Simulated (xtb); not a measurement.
# Single-point calculation of TiF$_{4}$

- system: TiF$_{4}$, SMILES [F][Ti]([F])([F])[F]
- method: GFN2-xTB (xtb 6.7.1 later snapshot)

The geometry comes from this level: PBE0-D4/def2-TZVP.

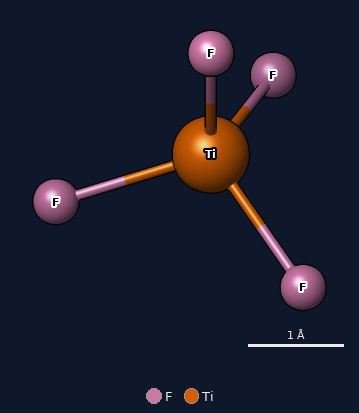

**Figure 1.** The structure as given in the input (ball-and-stick view, seen at a tilt). Sticks mark near contacts. Bond lengths as drawn: F–Ti 1.74 Å.

Input file (coord):
```
$coord
      0.330796558116     -1.429936861243      2.941377610241  f
     -0.000018897261      0.000075589045      0.000037794522  ti
     -2.362403320178      2.280975021468      0.150271021430  f
     -0.808160274457     -2.269088644144     -2.236831019197  f
      2.839767036520      1.418012689397     -0.854855406997  f
$end
```

File xcontrol:
```
$scc
   guess=gasteiger
$end
```

Machine: 1 thread of Arm Neoverse V2, 24 GiB of memory available, shared host.

Run as:
```bash
xtb coord --input xcontrol --gfn 2 --sp > run.log
```

The program's output:
```
* xtb version 6.7.1
   ID    Z sym.   atoms
    1    9 f      1, 3-5
    2   22 ti     2

           -------------------------------------------------
          |                Calculation Setup                |
           -------------------------------------------------

          program call               : xtb coord --input xcontrol --gfn 2 --sp
          coordinate file            : coord
          omp threads                :                     1

using GFN CN
 sum q :  0.0000000D+00
 point charge moment (au)
     X       Y       Z
  -0.0001   0.0002   0.0001  total (Debye):    0.001

           -------------------------------------------------
          |                 G F N 2 - x T B                 |
           -------------------------------------------------

      * Hamiltonian:
        H0-scaling (s, p, d)           1.850000    2.230000    2.230000
        zeta-weighting                 0.500000
      * Dispersion:
        s8                             2.700000
        a1                             0.520000
        a2                             5.000000
        s9                             5.000000
      * Repulsion:
        kExp                           1.500000    1.000000
        rExp                           1.000000
      * Coulomb:
        alpha                          2.000000
        third order                    shell-resolved
        anisotropic                    true
        a3                             3.000000
        a5                             4.000000
        cn-shift                       1.200000
        cn-exp                         4.000000
        max-rad                        5.000000

          ...................................................
          :                      SETUP                      :
          :.................................................:
          :  # basis functions                  26          :
          :  # atomic orbitals                  25          :
          :  # shells                           11          :
          :  # electrons                        32          :
          :  max. iterations                   250          :
          :  Hamiltonian                  GFN2-xTB          :
          :  restarted?                      false          :
          :  GBSA solvation                  false          :
          :  PC potential                    false          :
          :  electronic temp.          300.0000000     K    :
          :  accuracy                    1.0000000          :
          :  -> integral cutoff          0.2500000E+02      :
          :  -> integral neglect         0.1000000E-07      :
          :  -> SCF convergence          0.1000000E-05 Eh   :
          :  -> wf. convergence          0.1000000E-03 e    :
          :  Broyden damping             0.4000000          :
          :  net charge                          0          :
          :  unpaired electrons                  0          :
          ...................................................

 iter      E             dE          RMSdq      gap      omega  full diag
   1    -20.7766394 -0.207766E+02  0.710E+00    3.72       0.0  T
   2    -20.9510310 -0.174392E+00  0.472E+00    5.85       1.0  T
   3    -20.9532867 -0.225571E-02  0.301E+00    5.58       1.0  T
   4    -20.9538543 -0.567606E-03  0.388E-01    5.23       1.0  T
   5    -20.9539933 -0.138934E-03  0.186E-01    5.38       1.0  T
   6    -20.9540283 -0.349811E-04  0.426E-02    5.36       1.0  T
   7    -20.9540307 -0.244060E-05  0.182E-02    5.35       2.5  T
   8    -20.9540309 -0.216648E-06  0.965E-04    5.34      46.3  T
   9    -20.9540309 -0.101102E-08  0.168E-04    5.34     266.0  T

   *** convergence criteria satisfied after 9 iterations ***

         #    Occupation            Energy/Eh            Energy/eV
      -------------------------------------------------------------
         1        2.0000           -0.9315422             -25.3486
       ...           ...                  ...                  ...
        10        2.0000           -0.5495025             -14.9527
        11        2.0000           -0.5477363             -14.9047
        12        2.0000           -0.5477360             -14.9047
        13        2.0000           -0.5477347             -14.9046
        14        2.0000           -0.5430301             -14.7766
        15        2.0000           -0.5430297             -14.7766
        16        2.0000           -0.5430292             -14.7766 (HOMO)
        17                         -0.3466585              -9.4331 (LUMO)
        18                         -0.3466504              -9.4328
        19                         -0.2948768              -8.0240
        20                         -0.2948576              -8.0235
        21                         -0.2948523              -8.0233
       ...                                ...                  ...
        25                          0.4109049              11.1813
      -------------------------------------------------------------
                  HL-Gap            0.1963707 Eh            5.3435 eV
             Fermi-level           -0.4448439 Eh          -12.1048 eV

 SCC (total)                   0 d,  0 h,  0 min,  0.003 sec
 SCC setup                      ...        0 min,  0.000 sec (  2.743%)
 Dispersion                     ...        0 min,  0.000 sec (  0.837%)
 classical contributions        ...        0 min,  0.000 sec (  0.164%)
 integral evaluation            ...        0 min,  0.000 sec ( 17.592%)
 iterations                     ...        0 min,  0.001 sec ( 51.946%)
 molecular gradient             ...        0 min,  0.001 sec ( 24.050%)
 printout                       ...        0 min,  0.000 sec (  2.343%)

         :::::::::::::::::::::::::::::::::::::::::::::::::::::
         ::                     SUMMARY                     ::
         :::::::::::::::::::::::::::::::::::::::::::::::::::::
         :: total energy             -20.915380553312 Eh    ::
         :: gradient norm              0.034635080531 Eh/a0 ::
         :: HOMO-LUMO gap              5.343518183725 eV    ::
         ::.................................................::
         :: SCC energy               -20.954030550191 Eh    ::
         :: -> isotropic ES            0.093994919712 Eh    ::
         :: -> anisotropic ES         -0.000667390457 Eh    ::
         :: -> anisotropic XC         -0.000250548322 Eh    ::
         :: -> dispersion             -0.001801128442 Eh    ::
         :: repulsion energy           0.038649996879 Eh    ::
         :: add. restraining           0.000000000000 Eh    ::
         :: total charge               0.000000000000 e     ::
         :::::::::::::::::::::::::::::::::::::::::::::::::::::

           -------------------------------------------------
          |                Property Printout                |
           -------------------------------------------------

    * Orbital Energies and Occupations

         #    Occupation            Energy/Eh            Energy/eV
      -------------------------------------------------------------
         1        2.0000           -0.9315422             -25.3486
       ...           ...                  ...                  ...
         4        2.0000           -0.8648152             -23.5328
         5        2.0000           -0.5804244             -15.7942
         6        2.0000           -0.5578235             -15.1792
         7        2.0000           -0.5578228             -15.1791
         8        2.0000           -0.5578208             -15.1791
         9        2.0000           -0.5495034             -14.9527
        10        2.0000           -0.5495025             -14.9527
        11        2.0000           -0.5477363             -14.9047
        12        2.0000           -0.5477360             -14.9047
        13        2.0000           -0.5477347             -14.9046
        14        2.0000           -0.5430301             -14.7766
        15        2.0000           -0.5430297             -14.7766
        16        2.0000           -0.5430292             -14.7766 (HOMO)
        17                         -0.3466585              -9.4331 (LUMO)
        18                         -0.3466504              -9.4328
        19                         -0.2948768              -8.0240
        20                         -0.2948576              -8.0235
        21                         -0.2948523              -8.0233
        22                          0.1721036               4.6832
        23                          0.4107645              11.1775
        24                          0.4108047              11.1786
        25                          0.4109049              11.1813
      -------------------------------------------------------------
                  HL-Gap            0.1963707 Eh            5.3435 eV
             Fermi-level           -0.4448439 Eh          -12.1048 eV

     #   Z          covCN         q      C6AA      α(0)
     1   9          0.664    -0.363    13.088     4.270
     2  22          2.656     1.453   102.642    24.757
     3   9          0.664    -0.363    13.088     4.270
     4   9          0.664    -0.363    13.088     4.270
     5   9          0.664    -0.363    13.088     4.270

 Mol. C6AA /au·bohr⁶  :        541.380869
 Mol. C8AA /au·bohr⁸  :      26089.493370
 Mol. α(0) /au        :         41.838480

Wiberg/Mayer (AO) data.
largest (>0.10) Wiberg bond orders for each atom

 ---------------------------------------------------------------------------
     #   Z sym  total        # sym  WBO       # sym  WBO       # sym  WBO
 ---------------------------------------------------------------------------
     1   9      1.106 --     2      1.008
     2  22      4.033 --     4      1.008     5      1.008     1      1.008
                             3      1.008
     3   9      1.106 --     2      1.008
     4   9      1.106 --     2      1.008
     5   9      1.106 --     2      1.008
 ---------------------------------------------------------------------------

Topologies differ in total number of bonds
Writing topology from bond orders to xtbtopo.mol

molecular dipole:
                 x           y           z       tot (Debye)
 q only:       -0.000       0.000       0.000
   full:       -0.000       0.000       0.000       0.001
molecular quadrupole (traceless):
                xx          xy          yy          xz          yz          zz
 q only:       -0.000       0.001       0.000       0.001      -0.000      -0.000
  q+dip:       -0.000       0.001       0.000       0.001      -0.000      -0.000
   full:       -0.000       0.001       0.001       0.002      -0.000      -0.001

           -------------------------------------------------
          | TOTAL ENERGY              -20.915380553312 Eh   |
          | GRADIENT NORM               0.034635080531 Eh/α |
          | HOMO-LUMO GAP               5.343518183725 eV   |
           -------------------------------------------------

------------------------------------------------------------------------
------------------------------------------------------------------------
 total:
 *  cpu-time:     0 d,  0 h,  0 min,  0.008 sec
 * ratio c/w:     1.000 speedup
 SCF:
 *  cpu-time:     0 d,  0 h,  0 min,  0.003 sec
 * ratio c/w:     1.000 speedup
```

Standard error:
```
normal termination of xtb
```

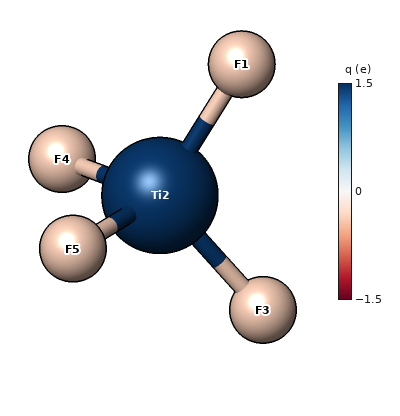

**Figure 2.** Mulliken charges, as the colour of each atom (ball-and-stick view, seen on its broad side; atoms are numbered from 1 in the order of the input). By element: F −0.36 and Ti +1.45 e.

Results in brief:

| quantity | value |
| --- | --- |
| outcome | converged |
| electrons treated | 32 |
| total energy | −20.915381 hartree |
| dispersion energy | −0.001801 hartree |
| basis functions | 26 |
| HOMO | −14.78 eV |
| LUMO | −9.43 eV |
| dipole moment | 0.00 D |
| peak memory | 0.076 GiB |

Settings chosen away from the usual ones: method = gfn2-xtb; task = energy; x = {"guess": "gasteiger"}.
